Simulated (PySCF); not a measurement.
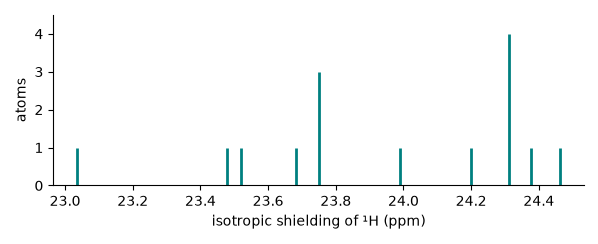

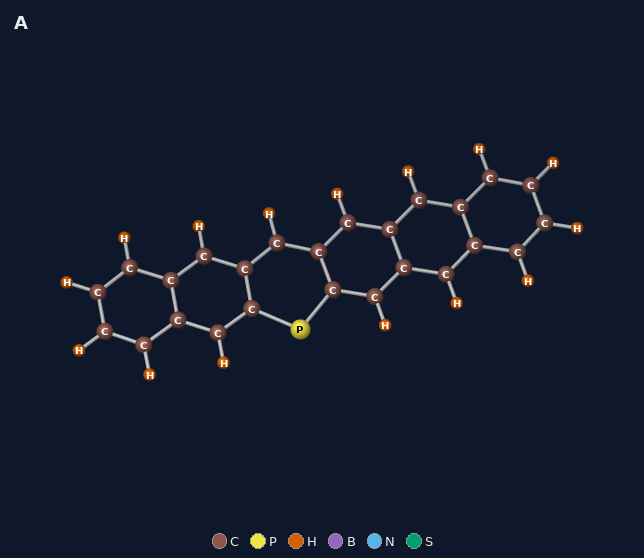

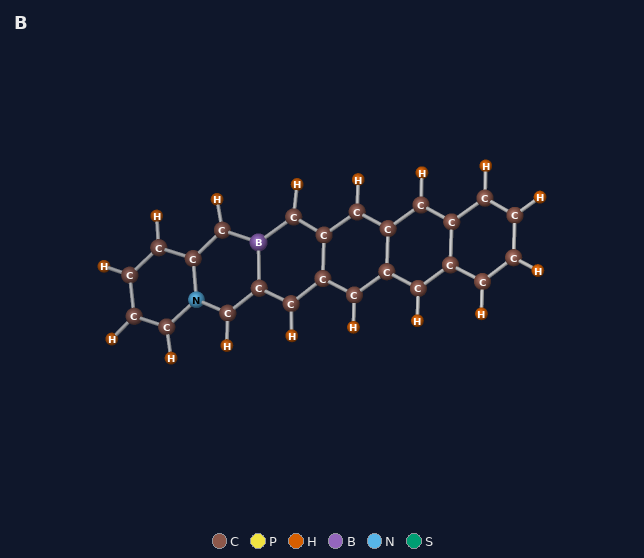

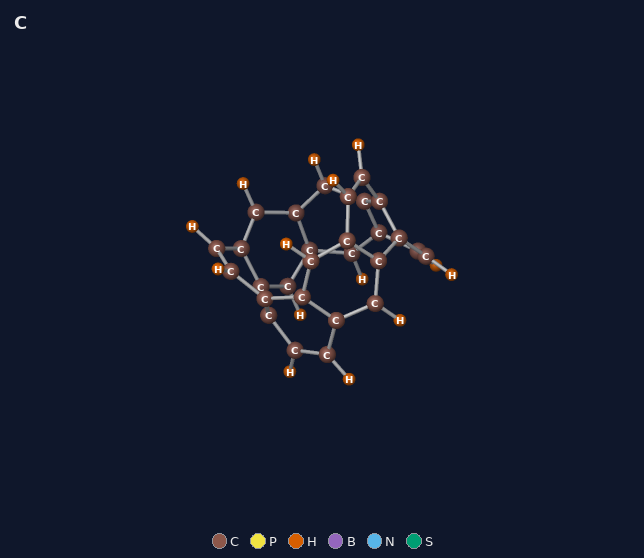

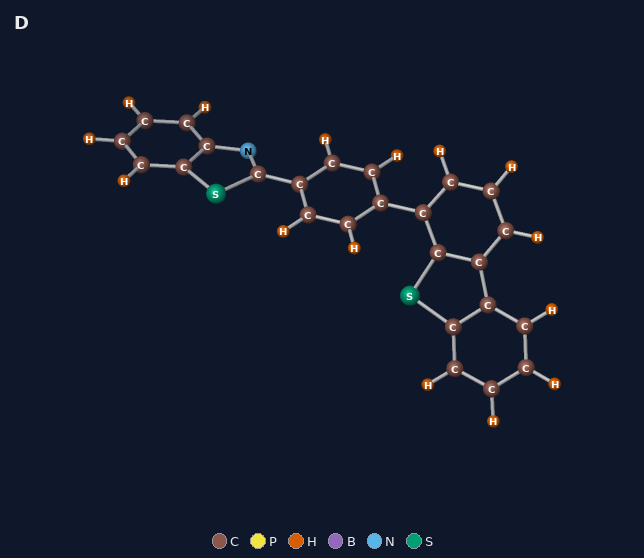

The sticks are computed shieldings of one of the molecules, for one fixed geometry (GFN2-xTB) without averaging over rotations. Low shielding means a high chemical shift. Method: GIAO KT3/pcSseg-1 NMR shielding, non-relativistic, gas phase (PySCF 2.14.0).

### Match the spectrum to a structure.

D, `c1ccc2sc(-c3ccc(-c4cccc5c4sc4ccccc45)cc3)nc2c1`. Its 15 H atoms give lines at 23.04, 23.48, 23.52, 23.68, 23.75 (3 atoms), 23.99, 24.20, 24.31 (4 atoms), 24.38, 24.46 ppm.

The geometry is semi-empirical. Around B, P such bond lengths and angles can be off by a tenth of an ångström or more and by several degrees, and values that hang on the shape move with them.

Run times: 4 timed runs behind this (KT3/pcSseg-1 NMR shielding; inputs of 41 to 43 atoms) needed 65 to 77 s of wall time each, on 1 to 2 threads of various Arm Neoverse and Intel Xeon processors. The hosts were shared with other jobs.
